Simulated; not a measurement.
Single-point calculation, with input and output: Sn

The run: single-point calculation of Sn (slab, 4 atoms in the cell). Method and program: DFT, PBE, all-electron PAW with datasets made for the crystal, scalar-relativistic, no spin polarisation.

It belongs to a series of runs on one base structure; here: crystal datasets. Figures and captions count atoms from 1; the log counts them from 0 in places.

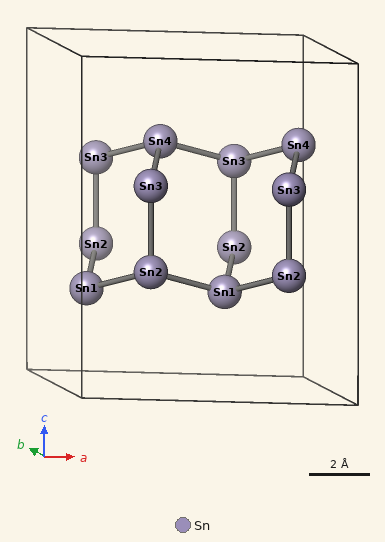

**Figure 1.** The structure as given in the input (ball-and-stick view of the 2 × 1 repeat of the cell, with the vacuum cut short, seen slightly off an axis; atoms are numbered from 1 in the order of the input). Near neighbours in the crystal (not all of them lie inside the picture): Sn has 3 Sn at 2.87 Å; Sn has 4 Sn at 2.87 to 2.99 Å.

Summary

| quantity | value |
| --- | --- |
| outcome | converged |
| electrons in bands (core shells apart) | 56 |
| free energy | −672356.4470 eV |
| Fermi energy | 0.547 eV |
| largest force (length of the vector) | under 0.001 eV/Å |
| hardware | 1 thread of Intel Xeon @ 2.50GHz (Skylake/Cascade Lake), 32 GiB of memory available, shared host |
| wall time | 27 s |
| peak memory | 0.63 GiB |

Input file
```yaml
crystal:
  lattice:
    - [4.7064645918, 0.0, 0.0]
    - [-2.3532322959, 4.0759178986, 0.0]
    - [0.0, 0.0, 20.8035]
  atoms:
    - { symbol: Sn, position: [0.1666666667, 0.3333333333, 0.3833337046] }
    - { symbol: Sn, position: [0.5, 1.0, 0.4281493754] }
    - { symbol: Sn, position: [0.5, 1.0, 0.5718507415] }
    - { symbol: Sn, position: [0.8333333333, 0.6666666667, 0.616666179] }
kpoints:
  mp_grid: { grid: [6, 6, 1] }
scf:
  occupations: { method: fermi_dirac, width: 0.02 }
hamiltonian:
  xc: pbe
  pseudopotentials: { kind: all_electron, datasets: crystal }
output:
  forces: true
  stress: true
  eigenvalues: true
efield:
  axis: 3
  amplitude: 0
  dipole_correction: true
```

Launch command:
```bash
dft run input.yaml --threads 1 --pin off --max-ram 3584MiB --backend cpu --events-out ev --progress --plain --runs-dir out
```

What the program printed
```
hamiltonian.pseudopotentials.datasets: crystal makes datasets for this crystal and solves the spheres of its atoms anew in each pass: cutoff 220.0 eV, the density's 880.0 eV; recipe 94fc05b7a033.33, for an error of 0.50 meV an atom under PBE, 2.0 meV for the cell; an energy difference from a run of another recipe may be off by several times the error for the cell, under r2SCAN by more, where some 0.1 meV an atom stays at smaller errors; Sn in spheres of 1.376 Å, 14 of its electrons in bands
band count auto-derived: 39 (N_el = 56.0; filled up to band 28; 34 by the electrons, moments and atoms)
Engine: dft, x86_64-unknown-linux-gnu
Pseudopotentials: kind: all_electron
Pseudopotential: Sn, paw, valence charge 14, recommended cutoff 220 eV (normal), crystal/all_electron/pbe/scalar/gaussian/Sn, Koelling and Harmon's equation, gaussian nucleus
Functional definition: PBE
  parameter kappa = 0.804
  parameter beta = 0.06672455060314922
  exchange = pbe_x(kappa = kappa, mu = beta*pi^2/3)
  correlation = pbe_c(beta = beta)
Crystal: 4 atoms, lattice volume = 399.077 Å³
Basis set: ecut = 220 eV, 2955 PW (Γ), exchange–correlation on 48×48×216 points (8 copies of the dense FFT grid, shifted against one another)
Bands: 39, of which v1, the nominal top of the filled ones, is band 28 counted from 1 (27 counted from 0)
Symmetry: 6 space group operations
k-points: 7 of 36 (time reversal used)
Non-local potential: Sn, projectors of the file, l = 0: 1, l = 1: 1, l = 2: 2
PAW form: soft (Blöchl's): semilocal exchange-correlation on the pseudo side does not see the compensation charge
PAW one-centre angular grid: Sn, 590 points (default); XC on its mesh's 1863 points in the sphere
Initial density: superposition of atomic densities (neutral atoms: chi_scale 0, normalization atom)
Initial wavefunctions: pseudopotential atomic-orbital guess
Functional: x = pbe(κ = 0.804, μ = 0.2195149727645171), c = pbe(β = 0.06672455060314922)
iter 1 solved again at ethr=1.45e-3 eV; its pass at ethr=1.00e-1 eV (dr2=8.09e-1 eV) is discarded
SCF iter   1: F=—  HF=-672356.569196 eV  |F-HF|=—  |Δ(HF+E_count)|=         —  Δρ=1.12e-2  dr2=8.28e-1  ethr=1.45e-3  p=0.000 e·Å  D=1.51e-11 V/Å  ΔV_dip=-0.00 eV  dr2_dipole=3.86e-9  V_vac-E_F(+/−)=5.21/5.21 eV  ⟨swp⟩=6.9  Hψ=1581  notcnv=0
efield: sawtooth ramp at fractional position 0.9500 (placed from the atoms, in the widest stretch of the axis that holds none; the zero of the levels goes with the place), width 0.1000; the density the first Hamiltonian is built on has a dipole p = 0.000 e·Å; the dipole correction subtracts the counter field D = 1.51e-11 V/Å, which shifts the + side's vacuum level by -0.00 eV against the − side's; the planar-averaged density in the ramp window peaks in size at 4.8e-7 e/Å³
preconditioner: auto → LDOS  [insulator: Δε(μ)=0.146 eV  Ē_g=20.205 eV  σ=0.020 eV  W_gap=0.53  n_scr=66 (ndim 8)  ℏωp=13.9 eV  f_vac=0.576  D(μ)=3.06/eV (n_scr^D=6)  ε∞_Penn≈1.5  β→1.0]
iter 2 solved again at ethr=6.51e-5 eV; its pass at ethr=1.45e-3 eV (dr2=3.65e-2 eV) is discarded
SCF iter   2: F=—  HF=-672356.426163 eV  |F-HF|=—  |Δ(HF+E_count)|=   1.43e-1  Δρ=2.63e-3  dr2=3.68e-2  ethr=6.51e-5  p=0.000 e·Å  D=1.65e-5 V/Å  ΔV_dip=-0.00 eV  dr2_dipole=2.84e-9  V_vac-E_F(+/−)=4.49/4.49 eV  ⟨swp⟩=4.3  Hψ=1376  notcnv=0  defer=7
SCF iter   3: F=—  HF=-672356.437288 eV  |F-HF|=—  |Δ(HF+E_count)|=   1.11e-2  Δρ=1.04e-3  dr2=7.43e-3  ethr=6.51e-5  p=0.000 e·Å  D=1.84e-6 V/Å  ΔV_dip=-0.00 eV  dr2_dipole=6.23e-9  V_vac-E_F(+/−)=4.36/4.36 eV  ⟨swp⟩=5.3  Hψ=740  notcnv=0  defer=4
SCF iter   4: F=—  HF=-672356.446336 eV  |F-HF|=—  |Δ(HF+E_count)|=   9.05e-3  Δρ=3.42e-4  dr2=4.39e-4  ethr=1.33e-5  p=-0.000 e·Å  D=-1.52e-6 V/Å  ΔV_dip=0.00 eV  dr2_dipole=2.62e-10  V_vac-E_F(+/−)=4.32/4.32 eV  ⟨swp⟩=4.6  Hψ=653  notcnv=0  defer=2
SCF iter   5: F=—  HF=-672356.447094 eV  |F-HF|=—  |Δ(HF+E_count)|=   7.58e-4  Δρ=1.94e-4  dr2=1.80e-4  ethr=7.85e-7  p=0.000 e·Å  D=5.79e-7 V/Å  ΔV_dip=-0.00 eV  dr2_dipole=4.00e-11  V_vac-E_F(+/−)=4.31/4.31 eV  ⟨swp⟩=3.9  Hψ=696  notcnv=0  defer=4
SCF iter   6: F=—  HF=-672356.447030 eV  |F-HF|=—  |Δ(HF+E_count)|=   6.40e-5  Δρ=7.11e-5  dr2=2.45e-5  ethr=3.22e-7  p=0.000 e·Å  D=4.29e-7 V/Å  ΔV_dip=-0.00 eV  dr2_dipole=1.21e-11  V_vac-E_F(+/−)=4.31/4.31 eV  ⟨swp⟩=3.3  Hψ=511  notcnv=0  defer=3
SCF iter   7: F=—  HF=-672356.447027 eV  |F-HF|=—  |Δ(HF+E_count)|=   3.14e-6  Δρ=4.79e-5  dr2=1.23e-5  ethr=4.38e-8  p=0.000 e·Å  D=1.57e-7 V/Å  ΔV_dip=-0.00 eV  dr2_dipole=1.86e-12  V_vac-E_F(+/−)=4.30/4.30 eV  ⟨swp⟩=3.1  Hψ=544  notcnv=0  defer=1
SCF iter   8: F=—  HF=-672356.447023 eV  |F-HF|=—  |Δ(HF+E_count)|=   4.40e-6  Δρ=9.78e-6  dr2=4.34e-7  ethr=2.19e-8  p=0.000 e·Å  D=1.74e-7 V/Å  ΔV_dip=-0.00 eV  dr2_dipole=5.71e-14  V_vac-E_F(+/−)=4.30/4.30 eV  ⟨swp⟩=3.0  Hψ=542  notcnv=0
SCF iter   9: F=—  HF=-672356.447023 eV  |F-HF|=—  |Δ(HF+E_count)|=   2.15e-7  Δρ=1.71e-6  dr2=9.00e-9  ethr=7.75e-10  p=0.000 e·Å  D=1.68e-7 V/Å  ΔV_dip=-0.00 eV  dr2_dipole=5.96e-14  V_vac-E_F(+/−)=4.30/4.30 eV  ⟨swp⟩=3.1  Hψ=631  notcnv=0
SCF iter  10: F=—  HF=-672356.447033 eV  |F-HF|=—  |Δ(HF+E_count)|=   9.46e-6  Δρ=2.85e-6  dr2=1.44e-8  ethr=1.61e-11  p=0.000 e·Å  D=1.64e-7 V/Å  ΔV_dip=-0.00 eV  dr2_dipole=9.53e-15  V_vac-E_F(+/−)=4.30/4.30 eV  ⟨swp⟩=4.0  Hψ=792  notcnv=0
SCF iter  11: F=-672356.447033 eV  HF=-672356.447033 eV  |F-HF|=1.34e-8  |Δ(HF+E_count)|=   1.90e-8  Δρ=1.31e-6  dr2=9.13e-9  ethr=1.61e-11  p=0.000 e·Å  D=1.61e-7 V/Å  ΔV_dip=-0.00 eV  dr2_dipole=1.88e-13  V_vac-E_F(+/−)=4.30/4.30 eV  ⟨swp⟩=4.0  Hψ=685  notcnv=0
SCF 1 converged in 11 iterations: F = -672356.447041 eV  dr2 = 9.13e-9
  Residual-converged pass: ⟨swp⟩=1.9  Hψ=290  notcnv=0  max |occ|·‖R‖ = 6.4e-6 eV (tolerance 6.7e-6 eV)  dr2=9.12e-9  dr2_onsite=2.75e-8  max |Δocc| = 2.8e-12
  greatest PAW one-centre occupation: 0.990 electrons in one spin orbital (limit 2), on the Sn atom at site 2 (counted from 0), in its partial waves of l = 2
```

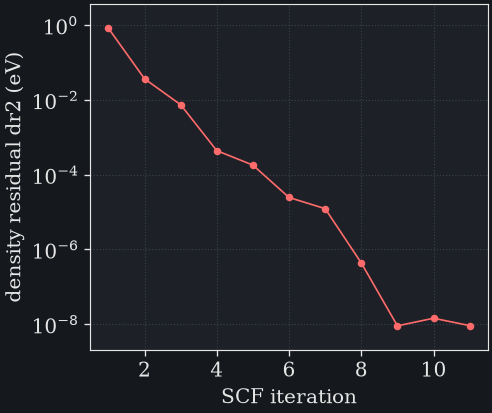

**Figure 2.** Convergence of the self-consistent field: density residual dr2 against the SCF iteration. The residual falls almost steadily, with no more than small rises.

```
SCF converged after 11 iterations
Free energy (F): -672356.447041 eV
Harris-Foulkes:  -672356.447041 eV  (|F-HF|=1.34e-8)
Internal energy: -672356.445251 eV  (E = F + TS)
E sigma→0 (E₀):  -672356.446146 eV
Entropy (-TS):   -0.001790 eV (-0.448 meV/atom)
Past the cutoff: the bands carry plane waves up to 1.75 times it, of which those up to 1.5 times it add -0.000925 eV an atom, each by itself; the spheres take 0.001815 eV an atom off the energy for waves past 1.75 times it
By the cutoff:   a pressure is off by up to 0.007 GPa (1.2 times the spheres' own share and the shells' term, over an atom's volume, and 0.004 GPa: a bound that held against runs at twice the plane waves)
Past the cutoffs: a stress includes 0.0023 GPa for waves and charges beyond them, in addition to the slope of what the spheres take
In the spheres:  the bands' charges fall short by 2.3e-6 e at most (sound up to 1e-3)
Fermi energy:    0.546624 eV
Dipole field:    D = 0.000001 V/Å  (p = 0.000001 e·Å, saw-weighted, corrected)
Work function:   Φ+ = 4.3027 eV   Φ− = 4.3027 eV
Levels:          The Fermi level and band energies are counted from a zero that moves with the ramp; work functions are not
--- Per-component energies (eV) ---
  E_band       = -879.416652
  E_kinetic    = 332.984927
  E_local      = -27435.686227  (includes V_loc(G=0)·N_el)
  E_nonlocal   = 905.516844
  E_hartree    = 13300.693437
  E_xc         = -202.120778
  E_vxc        = -245.837178  (∫ρ·V_xc dr)
  E_paw        = -678655.875952  (= ΣΔE_a)
  E_vpaw       = -13796.787845  (= ΣTr[D̂ρ^β])
  E_efield     = 0.000000  (sawtooth field / dipole correction)
  E_vefield    = -0.000000  (∫n·V_field dr)
  E_ewald      = 6639.029157
  E_smearing   = -0.001790  (= −TS)
  E_closure    = 12759.013342  (closes the sum)
  Σ components = -672356.447041   (vs F -672356.447041, Δ=0.00e0)
  The terms above E_closure are by the made datasets' own strengths, without shells solved beside the bands.
--- Forces (eV/Å), atoms counted from 1 ---
  atom   1  Sn    -0.00000000     0.00000000    -0.00014938
  atom   2  Sn    -0.00000000    -0.00000000     0.00016171
  atom   3  Sn     0.00000000     0.00000000    -0.00017134
  atom   4  Sn     0.00000000     0.00000000     0.00015922
  max |Σ_I F_I| component: 2.14e-7 eV/Å
--- Stress (GPa, compression-positive) ---
       -0.160101       0.000000       0.000000
        0.000000      -0.160101       0.000000
        0.000000       0.000000       0.000092
  P = ⅓ Tr σ = -0.1067 GPa (-1.067 kbar)
--- Band table (eV; the first three rows and the last of 7) ---
  k-point 0: bands = ["-20.7767", "-20.7767", "-20.7619", "-20.7613", "-20.7613", "-20.6939", "-20.6939", "-20.6708", "-20.6708", "-20.6118", "-20.6049", "-20.5487", "-20.4845", "-20.4845", "-20.4718", "-20.4718", "-20.4300", "-20.4300", "-20.4177", "-20.4177", "-8.9194", "-8.2510", "-3.9278", "-1.6992", "0.1022", "0.1022", "0.5871", "0.5871", "0.7392", "1.2083", "1.9390", "3.4994", "3.4994", "3.9480", "3.9480"]
  k-point 1: bands = ["-20.7961", "-20.7820", "-20.7680", "-20.7632", "-20.7519", "-20.6823", "-20.6791", "-20.6641", "-20.6549", "-20.6111", "-20.5954", "-20.5503", "-20.5071", "-20.5004", "-20.4913", "-20.4875", "-20.4255", "-20.4133", "-20.4105", "-20.4026", "-8.6967", "-8.0223", "-4.1343", "-2.5263", "-1.2594", "-0.3058", "-0.1086", "0.2174", "1.5976", "2.0691", "2.3150", "3.5897", "4.0574", "4.0668", "4.7161"]
  k-point 2: bands = ["-20.8099", "-20.7875", "-20.7773", "-20.7534", "-20.7518", "-20.6733", "-20.6619", "-20.6611", "-20.6269", "-20.6264", "-20.5624", "-20.5436", "-20.5374", "-20.5221", "-20.5186", "-20.4896", "-20.4334", "-20.4133", "-20.3919", "-20.3856", "-8.0725", "-7.3803", "-5.0564", "-4.2023", "-1.6504", "-0.8699", "-0.3313", "-0.1174", "0.9782", "1.9994", "2.3507", "3.4721", "4.8383", "4.8749", "5.3809"]
  k-point 6: bands = ["-20.8143", "-20.8042", "-20.8042", "-20.7377", "-20.7377", "-20.6945", "-20.6239", "-20.6239", "-20.5841", "-20.5841", "-20.5687", "-20.5687", "-20.5550", "-20.5534", "-20.5325", "-20.4915", "-20.4915", "-20.4457", "-20.3526", "-20.3526", "-7.0422", "-6.2344", "-6.2344", "-5.7318", "-2.0863", "-2.0863", "-1.0162", "0.4910", "0.4910", "2.7072", "4.1606", "4.1606", "5.2628", "5.4059", "5.4059"]
```
